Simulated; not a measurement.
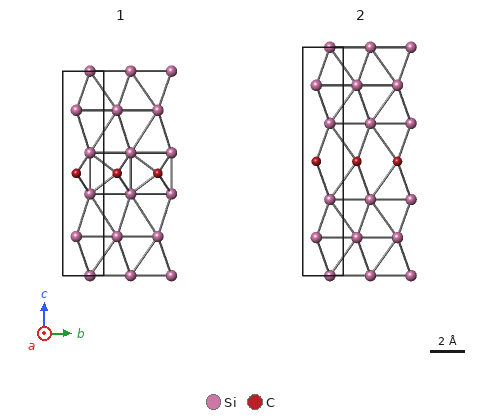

Two geometries of solid Si$_{5}$C (a generated structure, set up in P-6m2) (coarse preliminary run), drawn at one scale. One is the start of a relaxation, the other its converged end. The picture is a ball-and-stick view of the cell of the calculation, repeated 1 × 3 × 1 with one cell outlined, seen along the a axis.

These are results of DFT PBE, scalar-relativistic, plane waves, PAW, not measurements. Settings: plane-wave cutoff 420 eV; k-point mesh 6 × 6 × 2; occupations gaussian; smearing width 0.1 eV; no spin polarisation; cell and atoms relaxed; force threshold 0.04 eV/Å; at most 70 steps.

### Which one is relaxed?

Structure 1 is the relaxed one. The largest moves relative to the cell, 0.80 Å, are those of Si atoms. C stays in place. The drawn cell changes as follows: a = b 2.761 → 2.772 Å (+0.4 %), c 13.451 → 12.046 Å (−10.4 %); the volume changes by −9.7 %. Some distances before and after: Si–Si 4.484 → 2.423 Å, C–Si 2.751 → 2.007 Å, Si–Si 2.751 → 2.974 Å, Si–Si 2.751 → 2.806 Å. The space group stays P-6m2 (No. 187). After 8 accepted moves (10 points after the start) the energy has fallen by 609 meV per atom. Largest force component: 1.4 eV/Å at the start, 0.017 eV/Å at the end. Pressure: −8.80 GPa at the start and −0.09 GPa at the end. The line search rejected the trial step at point 5 of the run, counted from 0. At 1 point the geometry stayed and the basis and grid were re-selected for the new cell (energy shift of 0.3 meV per atom at most each time). The run took 59 s on 1 thread of Intel(R) Xeon(R) Processor @ 2.50GHz (Skylake/Cascade Lake) (shared host), peak memory 0.35 GiB.

Limits of the set-up: the k-point mesh may be coarse for a cell with partly filled bands.
